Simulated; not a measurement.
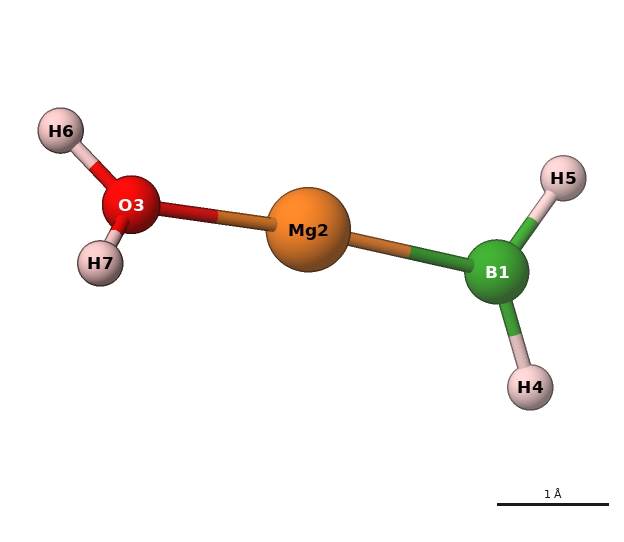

Figure made from data computed with an electronic-structure code.

The atoms are numbered. The species has charge +1 and is a spin singlet. Geometry: atoms displaced at random (about 0.015 Å) from a stationary point of GFN2-xTB.

Which atoms are bonded, and how long are the bonds?

```tsv
bond	length (Å)
B1–Mg2	2.048
B1–H4	1.106
B1–H5	1.119
Mg2–O3	1.925
O3–H6	0.927
O3–H7	0.932
```

Timing: the CCSD(T)/def2-TZVPP run behind this (7 atoms in its input) took 63 s (wall time) on 4 threads (processor not recorded). The program was a development build.
